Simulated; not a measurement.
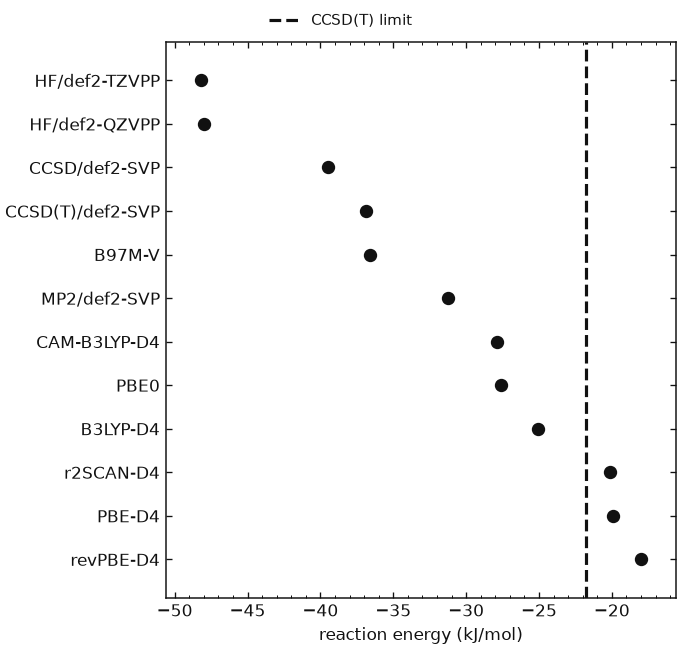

Electronic reaction energy of C₃H₉AlS (C[CH2][Al]([CH3])[SH]) + H₂ ([H][H]) → C₂H₇AlS (C[CH2][AlH][SH]) + CH₄ (C) (SMILES in brackets) at several levels (functionals in def2-TZVPP unless a basis is named), isolated molecules at PBE0-D4 triple-zeta geometries, minima by their frequencies, no zero-point or thermal terms. The line is frozen-core CCSD(T) at the basis limit (MP2 extrapolated from triple and quadruple zeta, plus CCSD(T) less MP2 in a smaller set). No dispersion term is added to PBE0. The distance of CCSD/def2-SVP, CCSD(T)/def2-SVP and MP2/def2-SVP to the limit includes basis error.

Q: What range do the values span, the line included?

A: From −48.2 kJ/mol (HF/def2-TZVPP) to −18.0 kJ/mol (revPBE-D4).

Q: Give the values.

A:
| level | kJ/mol | less CCSD(T) limit |
| --- | --- | --- |
| HF/def2-TZVPP | −48.2 | −26.4 |
| HF/def2-QZVPP | −48.0 | −26.2 |
| CCSD/def2-SVP | −39.5 | −17.7 |
| CCSD(T)/def2-SVP | −36.8 | −15.1 |
| B97M-V | −36.6 | −14.8 |
| MP2/def2-SVP | −31.3 | −9.5 |
| CAM-B3LYP-D4 | −27.9 | −6.1 |
| PBE0 | −27.6 | −5.8 |
| B3LYP-D4 | −25.1 | −3.3 |
| r2SCAN-D4 | −20.2 | 1.6 |
| PBE-D4 | −19.9 | 1.9 |
| revPBE-D4 | −18.0 | 3.8 |
| CCSD(T) limit | −21.8 | 0.0 |

Note: one conformer of each flexible molecule.
